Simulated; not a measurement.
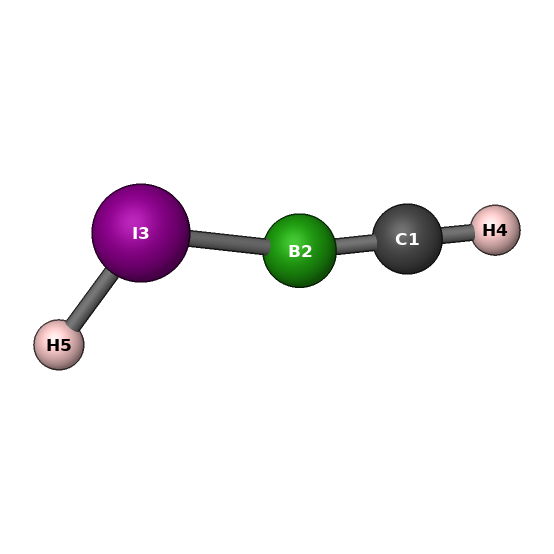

The questions are on Mulliken charges. Computed geometry: PBE-D4/def2-SVP optimisation. No frequency run is at hand to confirm it as a minimum. Properties computed with RKS PBE-D4/def2-SVP, core potentials on I.

Question: Which atom carries the highest charge (most positive or least negative)?

Answer: I3 (0.29 e).

Question: And the lowest?

Answer: B2 (−0.52 e).

Give the Mulliken charges atom by atom.

| atom | value (e) |
| --- | --- |
| C1 | 0.14 |
| B2 | −0.52 |
| I3 | 0.29 |
| H4 | 0.04 |
| H5 | 0.05 |

Mulliken values depend strongly on the basis set and can even reverse the polarity of a bond.

Run time: the run behind this (5 atoms in its input) took 13 s on 2 threads of Arm Neoverse V1. The host was shared with other jobs. The program was a development build.
